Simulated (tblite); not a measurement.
Molecular dynamics, with input and output: C5H10O

The run: molecular dynamics of C5H10O. Method and program: GFN2-xTB Langevin dynamics, gas phase (tblite 0.8.0).

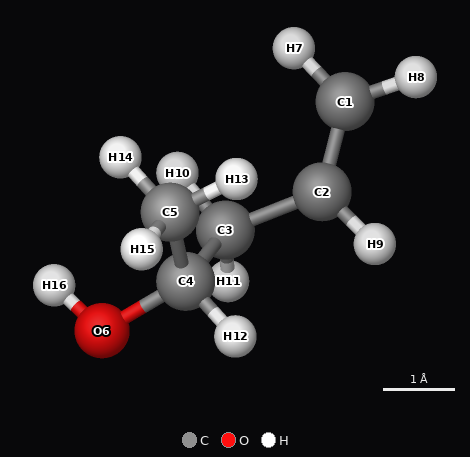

Fig. 1: The structure as given in the input (ball-and-stick view, seen at a tilt; atoms are numbered from 1 in the order of the input). Bond lengths as drawn: C–C 1.32 to 1.54 Å, C–H 1.08 to 1.10 Å, C–O 1.41 Å and H–O 0.96 Å.

The input
```
{"job": {"dt": 1.5, "steps": 5000, "equilibration": 400, "friction": 0.005, "h_mass": 4.0, "temperature": 200, "xc": "GFN2-xTB", "basis": "xTB", "kind": "md"}, "charge": 0, "multiplicity": 1}
C      2.317914     0.632941     0.059433
C      1.459557    -0.329890     0.338740
C      0.322817    -0.733727    -0.541406
C     -1.036919    -0.564904     0.163173
C     -1.325819     0.908678     0.443001
O     -2.072537    -1.160987    -0.586980
H      2.253225     1.203176    -0.853094
H      3.124818     0.890506     0.724038
H      1.545917    -0.887735     1.262357
H      0.330421    -0.142120    -1.460730
H      0.429145    -1.788693    -0.810382
H     -1.025892    -1.123119     1.105730
H     -0.553530     1.325393     1.083477
H     -1.345681     1.472631    -0.488924
H     -2.290455     1.013196     0.933634
H     -2.163375    -0.679568    -1.417711
```

The first line tells a small driver script what to run in tblite; the rest is the geometry in Å.

Launched with:
```bash
OMP_NUM_THREADS=1 python <driver script> task.json out
```

Output
```
t/fs     T/K   E - E0/eV
     0.0    137.3    -0.0000
   337.5    167.8     0.3924
   675.0    215.1     0.3473
  1012.5    121.7     0.3106
  1350.0    204.9     0.3118
  1687.5    159.7     0.4511
  2025.0    157.1     0.4599
  2362.5    184.3     0.5360
  2700.0    243.6     0.3199
  3037.5    189.6     0.5215
  3375.0    152.1     0.3746
  3712.5    248.5     0.3773
  4050.0    166.3     0.2767
  4387.5    116.0     0.3693
  4725.0    153.5     0.4286
  5062.5    127.6     0.4176
  5400.0    195.1     0.3805
  5737.5    241.2     0.3628
  6075.0    276.2     0.3689
  6412.5    230.0     0.4291
  6750.0    164.0     0.4840
  7087.5    203.6     0.3328
  7425.0    179.1     0.3261
  7762.5    202.4     0.2253
  8100.0    186.7     0.3521
```

Trajectory as extended XYZ (Å, eV, eV/Å), 14 of the 25 frames kept, from step=0 to step=5400
```
16
Properties=species:S:1:pos:R:3:forces:R:3 step=0 time_fs=0.0 energy=-539.71295 temperature=137.3
C     2.3179    0.6329    0.0594    0.0000  -0.0020   0.0000
C     1.4596   -0.3299    0.3387   -0.0010  -0.0010  -0.0010
C     0.3228   -0.7337   -0.5414   -0.0010   0.0000  -0.0010
C    -1.0369   -0.5649    0.1632    0.0000  -0.0010   0.0000
C    -1.3258    0.9087    0.4430    0.0020   0.0010   0.0010
O    -2.0725   -1.1610   -0.5870    0.0000  -0.0020   0.0000
H     2.2532    1.2032   -0.8531    0.0020   0.0000   0.0000
H     3.1248    0.8905    0.7240    0.0010   0.0000   0.0000
H     1.5459   -0.8877    1.2624    0.0000   0.0020   0.0010
H     0.3304   -0.1421   -1.4607   -0.0010   0.0010  -0.0010
H     0.4291   -1.7887   -0.8104    0.0010   0.0020   0.0010
H    -1.0259   -1.1231    1.1057   -0.0010   0.0000   0.0010
H    -0.5535    1.3254    1.0835   -0.0020  -0.0010   0.0000
H    -1.3457    1.4726   -0.4889   -0.0010   0.0000   0.0000
H    -2.2905    1.0132    0.9336   -0.0010  -0.0010   0.0010
H    -2.1634   -0.6796   -1.4177    0.0000   0.0010  -0.0010
16
Properties=species:S:1:pos:R:3:forces:R:3 step=450 time_fs=675.0 energy=-539.36568 temperature=215.1
C     1.5427    0.3878    0.4722   -1.7060  -0.4070   0.0430
C     0.4434   -0.3503    0.2731    1.2030   0.1960  -0.7920
C    -0.4789   -0.1266   -0.8863    0.4980   0.7650  -0.7750
C    -1.8431    0.3118   -0.4268   -1.4250   0.5910   0.0650
C    -1.9648    1.7419    0.1795    0.2420  -0.7880  -0.9970
O    -2.7660    0.2589   -1.5377    0.1780  -0.9040   0.9060
H     1.6499    1.2925   -0.0939    0.3860   0.0570  -0.0630
H     2.1709    0.2012    1.3112    0.4070   0.0300   0.1540
H     0.2789   -1.2670    0.8229   -0.1000   0.1440   0.1380
H    -0.1005    0.5916   -1.6584    0.0960  -0.2200   0.8290
H    -0.6914   -1.0234   -1.4541    0.3050  -0.6060   0.0480
H    -2.1650   -0.4898    0.2906   -0.2510   0.8550  -0.3600
H    -1.5441    1.7878    1.1419    0.8140   0.0080   1.0860
H    -1.5062    2.5177   -0.4576   -0.1970  -0.5150   0.1580
H    -3.0099    1.9352    0.3068   -0.6260   0.2540  -0.1380
H    -2.6962    1.0636   -2.0352    0.1770   0.5390  -0.3020
16
Properties=species:S:1:pos:R:3:forces:R:3 step=900 time_fs=1350.0 energy=-539.40119 temperature=204.9
C     1.6027    0.9484    0.9299   -0.0620   1.1570  -0.8290
C     0.6852    0.3764    0.1665    0.8800   0.1660  -0.2010
C     0.2582    0.8287   -1.1854   -0.8660  -0.5640  -0.5820
C    -1.2787    0.9689   -1.1733   -0.4990  -0.1100   0.1520
C    -1.7606    2.0415   -0.2138    0.9950  -0.3090   1.5950
O    -1.8778    1.2643   -2.4205   -0.0720   0.6100   0.2540
H     2.0271    1.9494    0.6682   -0.3090  -1.1380   0.2560
H     1.9371    0.4912    1.8282    0.0980  -0.0160   0.4900
H     0.2650   -0.5682    0.4416   -0.1460  -0.3800   0.2340
H     0.7294    1.7559   -1.5141   -0.0330  -0.0450   0.1370
H     0.4771    0.0184   -1.9279    0.1480   0.5250   0.4480
H    -1.7747    0.0406   -0.8220    0.5260  -0.2050  -0.0490
H    -1.6138    1.6979    0.8599   -0.2510   0.3480  -1.2420
H    -1.2028    2.9685   -0.3175   -0.1400   0.0260  -0.1860
H    -2.7954    2.1749   -0.4182   -0.7090   0.3620   0.0570
H    -1.3999    0.8581   -3.1287    0.4420  -0.4290  -0.5340
16
Properties=species:S:1:pos:R:3:forces:R:3 step=1350 time_fs=2025.0 energy=-539.25300 temperature=157.1
C     1.9080    1.6660    0.8466    0.3010   0.5870   1.4210
C     1.0527    0.8866    0.2354    0.4680  -0.6090   0.7900
C     0.7402    0.9193   -1.1782   -0.4040   0.6590  -1.0130
C    -0.7634    0.9885   -1.4696   -0.8380   0.1700  -0.7220
C    -1.4330    2.3797   -1.3403    0.4220   0.0230   0.4270
O    -0.9187    0.4723   -2.7994   -0.5060   2.0660  -0.3680
H     2.4541    2.5085    0.4623   -0.1660  -0.0450  -0.3960
H     2.0189    1.5360    1.9212    0.2560   0.0370  -0.2000
H     0.6731    0.0560    0.8193   -0.3980   0.0350  -0.1400
H     1.2258    1.7797   -1.6673   -0.1350  -0.2180   0.1300
H     1.0966    0.0191   -1.6805    0.1630  -0.1520   0.0580
H    -1.3838    0.3268   -0.8833    0.1780  -0.4210   1.0070
H    -1.2837    2.8167   -0.3264    0.1190  -0.5240  -0.6490
H    -0.9709    3.0437   -2.0632   -0.1720   0.1090  -0.0810
H    -2.5221    2.3335   -1.4933    0.5660  -0.1600  -0.1870
H    -0.8386   -0.4523   -2.7386    0.1460  -1.5590  -0.0760
16
Properties=species:S:1:pos:R:3:forces:R:3 step=1575 time_fs=2362.5 energy=-539.17692 temperature=184.3
C     2.6238    0.8531    0.8185    0.2190   0.7270  -1.0390
C     1.4256    0.3687    0.5817    0.4440  -0.1660  -0.3090
C     0.9032    0.1188   -0.7790   -0.7380  -1.1370  -0.6570
C    -0.6265    0.3174   -0.8402   -0.5460   0.6740  -1.6460
C    -1.1335    1.7515   -0.5322    1.4940   0.2630  -0.6450
O    -1.1112   -0.0084   -2.1894    0.4140   0.3680   0.9520
H     3.2098    1.2014   -0.0198    0.0540  -0.1390  -0.2740
H     3.1036    1.1355    1.7126   -0.1260  -0.2570   1.1010
H     0.7578    0.0052    1.3160   -0.3280  -0.1030   0.9440
H     1.4520    0.5910   -1.5826   -0.0810   0.9370   0.0110
H     1.0376   -0.9459   -1.0739    0.0380  -0.0130   0.5930
H    -1.1348   -0.3580   -0.1667   -0.0220  -0.4820   0.4020
H    -1.3592    1.8942    0.5045   -0.0120  -0.1960   0.6090
H    -0.2801    2.4629   -0.7649   -1.3030  -0.5670  -0.0840
H    -2.0549    1.9547   -1.0856    0.5530   0.0110  -0.1420
H    -0.5816   -0.7219   -2.5661   -0.0600   0.0810   0.1840
16
Properties=species:S:1:pos:R:3:forces:R:3 step=2025 time_fs=3037.5 energy=-539.19142 temperature=189.6
C     2.4090   -0.2283    1.0019   -0.5910  -1.4810   0.1700
C     1.5826   -0.9964    0.3123    1.2350   1.2270   0.4130
C     0.8915   -0.5889   -0.9132    1.2080   1.2730  -0.2030
C    -0.4815   -0.1881   -0.5106   -2.0080  -1.5190  -0.4390
C    -0.6104    1.1616    0.1066   -1.1730   0.1350   0.8600
O    -1.3620   -0.1863   -1.6274   -0.2070   0.4830  -0.1590
H     2.7655    0.6653    0.6570    0.5350   2.0710  -0.9280
H     2.8102   -0.4912    1.9458    0.1850  -0.5130   0.6030
H     1.3114   -1.9091    0.7110   -0.5960  -1.7680   0.6960
H     1.3189    0.3265   -1.2965    0.6480   0.2410  -0.4070
H     0.9481   -1.3303   -1.6782   -0.2900  -0.6860  -0.4720
H    -0.8412   -0.9978    0.1607   -0.2040   0.3790   0.3170
H    -0.0108    1.2525    0.9921    0.0000  -0.0930   0.5550
H    -0.3098    1.9272   -0.5489    0.4830   0.7740  -1.0740
H    -1.6903    1.3518    0.2972    0.7510  -0.1960   0.2300
H    -1.4160   -1.0657   -1.9951    0.0230  -0.3280  -0.1620
16
Properties=species:S:1:pos:R:3:forces:R:3 step=2475 time_fs=3712.5 energy=-539.33562 temperature=248.5
C     2.7495   -1.1446    1.9525    1.7740   1.2710   0.5250
C     1.6841   -1.6219    1.4128   -1.6390  -1.4370   0.5190
C     1.0615   -1.2668    0.1280   -0.2070   1.0410   0.6100
C    -0.3917   -0.7934    0.3566    0.1360  -0.9220   0.4300
C    -0.5562    0.3667    1.3241   -0.5050   0.0690   0.5880
O    -0.9630   -0.5794   -0.8922   -0.9010  -0.0610  -0.5060
H     3.3521   -0.4505    1.4113    0.3910   0.4570  -0.1400
H     3.0593   -1.3357    2.9583    0.1480  -0.3400   0.1300
H     1.1569   -2.3519    2.0340   -0.3230   0.0730  -0.4230
H     1.5573   -0.4377   -0.3618    0.5630   0.1870  -0.0810
H     1.0786   -2.1089   -0.5191   -0.2420  -0.7500  -0.6720
H    -0.9082   -1.6189    0.8826   -0.2100  -0.0760  -0.7370
H     0.0671    0.1532    2.1843    0.0430   0.0110   0.2650
H    -0.1922    1.2984    0.9017   -0.3990   0.1580  -0.0580
H    -1.6301    0.4064    1.6960    1.3370   0.3180  -0.7420
H    -0.4209    0.0133   -1.4303    0.0340   0.0010   0.2920
16
Properties=species:S:1:pos:R:3:forces:R:3 step=2925 time_fs=4387.5 energy=-539.34362 temperature=116.0
C     3.4476   -2.1323    1.9236   -1.1520  -0.5010  -2.0310
C     2.7203   -2.3495    0.8025    1.2180   0.0310   1.6670
C     1.7235   -1.4018    0.2672   -0.9170  -0.6560   0.3090
C     0.2630   -1.8563    0.6109    0.0660   1.1550  -0.3250
C    -0.2187   -1.3566    1.9622    0.3480  -0.3780   0.7200
O    -0.6178   -1.3359   -0.3689    0.0170   0.4190  -0.4210
H     3.3240   -1.1969    2.4053    0.0040   0.5140   0.4770
H     4.1577   -2.8119    2.3413    0.0960  -0.2190  -0.0700
H     2.7783   -3.2367    0.1854    0.2810  -0.2320   0.4480
H     1.9169   -0.3683    0.5254   -0.1320   0.1290   0.1420
H     1.7018   -1.5667   -0.7821    0.3730   0.4510  -1.2400
H     0.1645   -2.9321    0.4574    0.1530  -0.0670   0.3990
H     0.5993   -1.4648    2.7139   -0.8690  -0.1350  -0.3860
H    -0.4979   -0.2923    1.9225    0.1600  -0.4000  -0.1060
H    -1.1186   -1.9448    2.2006    0.4600   0.3670   0.3730
H    -0.5142   -0.3661   -0.3951   -0.1070  -0.4780   0.0440
16
Properties=species:S:1:pos:R:3:forces:R:3 step=3375 time_fs=5062.5 energy=-539.29539 temperature=127.6
C     2.9425   -2.5033    2.6676   -0.6260   0.5090  -1.1290
C     2.4110   -2.6735    1.4560   -0.5760   2.2170   0.9130
C     1.4297   -1.6548    0.8992    0.3090  -0.6870   0.4640
C    -0.0438   -2.1651    0.8910    0.6850  -0.0120  -0.0780
C    -0.5448   -2.4716    2.2929    0.1210   0.3820   0.1560
O    -0.8328   -1.2664    0.2057   -0.6680   1.4490  -0.0910
H     2.8065   -1.6466    3.3227   -0.2350  -0.3880  -0.2660
H     3.6145   -3.2432    2.9491    1.0840  -0.8740   0.9100
H     2.7485   -3.4503    0.8491    0.0700  -1.1520  -0.7680
H     1.5095   -0.8262    1.6030   -0.3020   0.3690  -0.2140
H     1.7049   -1.3159   -0.1103   -0.0910  -0.2350   0.2770
H    -0.1505   -3.0451    0.2816    0.3670  -0.7290  -0.3050
H     0.3131   -2.5336    2.9300    0.2770  -0.2770   0.5680
H    -1.2220   -1.7393    2.7001   -0.0460   0.7160  -0.1010
H    -1.1124   -3.3678    2.3182   -0.2000  -0.9850  -0.0220
H    -0.7714   -0.4111    0.6741   -0.1700  -0.3010  -0.3150
16
Properties=species:S:1:pos:R:3:forces:R:3 step=3825 time_fs=5737.5 energy=-539.35015 temperature=241.2
C     2.2826   -3.2264    2.0671    0.1240  -0.3780   0.0950
C     1.6572   -2.8291    0.9697    0.1700   0.2200   0.4560
C     0.4651   -1.9528    0.8349   -0.4400  -1.6190  -0.4410
C    -0.7745   -2.8339    0.5080   -0.5360   0.4670  -0.4920
C    -1.1114   -3.9512    1.4849    0.4300  -0.8380  -0.3100
O    -1.9343   -2.0194    0.3324    0.4250  -0.2580  -0.4170
H     2.0048   -3.1038    3.1331    0.1220   0.2140  -1.1500
H     3.1660   -3.8123    1.8488    0.0260  -0.1210   0.6190
H     2.0595   -3.1303    0.0107    0.0930  -0.0340   0.0470
H     0.2529   -1.3755    1.6940   -0.0800   0.5830   1.0320
H     0.6558   -1.3311   -0.0139   -0.1580   0.6740  -0.4610
H    -0.6683   -3.2802   -0.4875    0.3270  -0.0050   0.0190
H    -0.2324   -4.6024    1.7231   -0.8040   0.7230  -0.1010
H    -1.6152   -3.5896    2.3607    0.3080   0.3500   0.6680
H    -1.8775   -4.5508    0.9939    0.1590  -0.2830  -0.0800
H    -2.0883   -1.5517    1.1461   -0.1650   0.3050   0.5180
16
Properties=species:S:1:pos:R:3:forces:R:3 step=4050 time_fs=6075.0 energy=-539.34406 temperature=276.2
C     1.7432   -2.5667    0.8316   -0.7340   0.8050   2.0470
C     0.6503   -2.3738    0.1428   -0.4170  -0.1280  -1.4950
C    -0.5692   -1.6127    0.5195    1.0640  -0.5230   1.2220
C    -1.8385   -2.3326    0.2012   -1.4400   0.0280   0.1430
C    -1.9332   -3.7037    0.9118   -2.0000   1.4330  -0.5180
O    -2.8929   -1.4277    0.5501   -0.6500  -0.2190  -0.1050
H     1.8493   -2.2715    1.8961   -0.2150  -0.0640  -0.8700
H     2.5660   -3.0374    0.4342    1.5040  -0.9580  -0.7340
H     0.5963   -2.7173   -0.9146    0.2040   0.1640   0.7270
H    -0.5775   -1.4037    1.6139    0.1660   0.0980  -0.5650
H    -0.5355   -0.7049   -0.0440   -0.1180   0.8310  -0.1850
H    -1.9806   -2.4792   -0.8992    0.1390   0.0880   0.7000
H    -1.1768   -4.2912    0.5293    1.5560  -1.2740  -0.4240
H    -1.9259   -3.6185    1.9717    0.4560   0.2200   0.8080
H    -2.8959   -4.1645    0.6825    0.0010   0.0170  -0.2230
H    -2.9438   -1.1800    1.4948    0.4840  -0.5170  -0.5280
16
Properties=species:S:1:pos:R:3:forces:R:3 step=4500 time_fs=6750.0 energy=-539.22896 temperature=164.0
C     1.1480   -1.8448   -1.3153   -0.8690  -0.0140   0.9800
C     0.3981   -0.7463   -1.2486   -0.7470  -0.7580   0.4620
C    -0.4339   -0.2464   -0.0882    0.2060  -0.3700  -0.5540
C    -1.9177   -0.6573   -0.0822    0.3700  -1.1180  -0.4270
C    -2.0811   -2.1493    0.2464    2.1370   0.0870  -0.6770
O    -2.6109    0.1035    0.8381   -1.0720   0.8210  -0.9570
H     1.2356   -2.5114   -0.4364    0.2420   0.6040  -0.6160
H     1.5764   -2.1995   -2.2336    0.1600   0.1260   0.0230
H     0.1341   -0.1965   -2.1169    0.3420   0.3780  -0.8430
H    -0.0099   -0.5478    0.8463    0.3730  -0.3310   0.6980
H    -0.4855    0.8216   -0.1078    0.3620   0.8850  -0.1140
H    -2.4191   -0.4702   -1.0264    0.1850   0.0830  -0.4630
H    -1.3674   -2.7016   -0.3915   -0.6510   0.0660  -0.1330
H    -1.7671   -2.4452    1.2434   -0.4250   0.4270   0.2960
H    -3.0790   -2.3532    0.0184   -1.2970  -0.9240  -0.0040
H    -2.1145   -0.0564    1.5988    0.6840   0.0370   2.3300
16
Properties=species:S:1:pos:R:3:forces:R:3 step=4950 time_fs=7425.0 energy=-539.38681 temperature=179.1
C     1.2819   -1.7313   -1.2543    0.7360   0.0000   1.1160
C     0.5907   -0.6269   -1.0463   -0.9240  -0.3970   0.8110
C    -0.1339   -0.3609    0.2781    2.2320  -0.1920   0.0710
C    -1.6266   -0.0900    0.1857    0.5910   0.3570   0.4570
C    -2.4184   -1.3130   -0.2600    0.7790  -0.2050   0.6690
O    -1.9819    0.4967    1.4313   -0.8360  -0.4060   0.0080
H     1.4932   -2.3400   -0.3701   -0.1180  -0.1500  -0.5170
H     1.8740   -1.9628   -2.1220   -0.2910   0.0770  -0.1610
H     0.3788    0.0276   -1.8538   -0.1260   0.6330  -0.4290
H     0.1478   -1.2021    0.9499   -0.6110   0.2530  -0.2700
H     0.3297    0.5341    0.7900   -0.3980  -0.5670  -0.7000
H    -1.7130    0.7276   -0.5272   -0.3930   0.1310  -0.2660
H    -1.8585   -1.7261   -1.1024   -0.4800   0.0050  -0.0470
H    -2.4251   -2.0803    0.5357   -0.0220   0.3490  -0.2730
H    -3.4301   -1.0439   -0.4983   -0.3020  -0.0400  -0.2650
H    -2.2245   -0.2018    2.0594    0.1630   0.1510  -0.2050
16
Properties=species:S:1:pos:R:3:forces:R:3 step=5400 time_fs=8100.0 energy=-539.36080 temperature=186.7
C     0.8330   -1.5270   -1.9047    1.1630  -0.6470  -0.5550
C     0.1856   -0.5814   -1.2794   -1.0690   0.2820   0.1800
C    -0.3021   -0.6846    0.1477    0.2690   1.0890  -0.5670
C    -1.8284   -0.5273    0.2574   -0.2950   0.9390   0.0500
C    -2.5724   -1.8283    0.3469    0.1180  -0.6670   0.9090
O    -2.1886    0.3242    1.3793    0.1520  -0.2500  -1.4430
H     1.2342   -2.3352   -1.3276   -0.0870  -0.5330   0.0960
H     1.1834   -1.5408   -2.9424   -0.3870   0.3930   0.5090
H    -0.1601    0.2900   -1.8160   -0.0580   0.1200   0.0130
H     0.0213   -1.6341    0.5835    0.0780   0.3780   0.1530
H     0.1108    0.2263    0.6411    0.0090  -0.8040   0.1380
H    -2.2840   -0.0170   -0.6042    0.5210   0.3410   0.0670
H    -2.6672   -2.3620   -0.5998    0.3210   0.0760   0.2520
H    -2.0941   -2.4492    1.1381   -0.4840   0.0490  -0.6380
H    -3.5568   -1.5293    0.6741   -0.4860  -0.3750   0.1270
H    -1.9267   -0.1189    2.1728    0.2340  -0.3910   0.7090
```

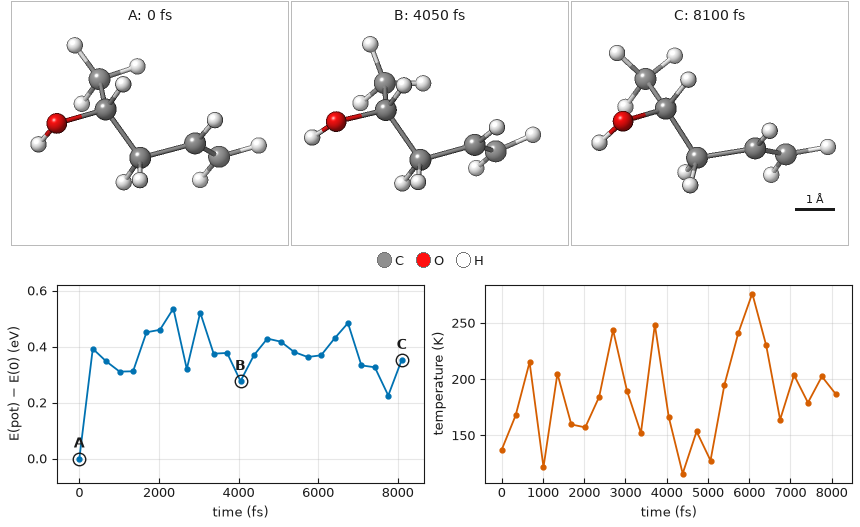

Fig. 2: Frames of the molecular dynamics (ball-and-stick, seen at a tilt) above the curves, on which the letters mark them. The trajectory kept here has 25 frames over 8100 fs. The temperature starts at 137 K, ranges from 116 to 276 K and averages 188 K over the second half. The potential energy ends 0.352 eV above its first value. After an unweighted best fit of the last frame on the first, the root-mean-square displacement is 0.38 Å.

Key numbers

```tsv
quantity	value
outcome	finished
mean temperature over the second half	188 K
trajectory	25 frames kept, 8100 fs
hardware	1 CPU thread, shared host
wall time	26 s
peak memory	0.56 GiB
```

Hardware used: one thread of Intel Xeon at 2.8 GHz. The machine was shared with other jobs.
